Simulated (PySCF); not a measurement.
```xyz
5
charge -1, multiplicity 1
Y     0.0000    0.0000    0.0000
H     1.6846    0.0009    1.1930
H     0.0011    1.6843   -1.1934
H    -1.6863    0.0014    1.1905
H     0.0006   -1.6865   -1.1902
```

The geometry was computed by an optimisation with PBE0/def2-TZVPD with core potentials.

Describe the molecule in this file.

Formula YH₄⁻. This geometry has Td symmetry. Coordination: 1 Y tetrahedral.

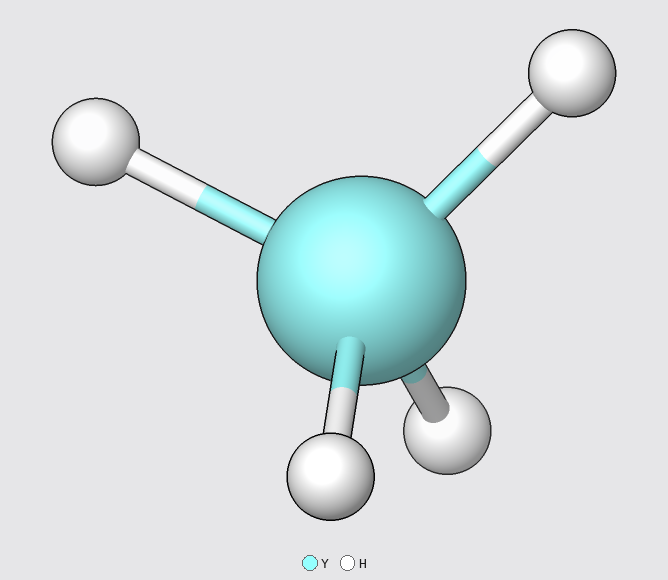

The search tried a few shapes and spins; others may lie lower.

Time and hardware: the run behind this (5 atoms in its input) took 6.1 s of wall time on 4 threads (processor not recorded).
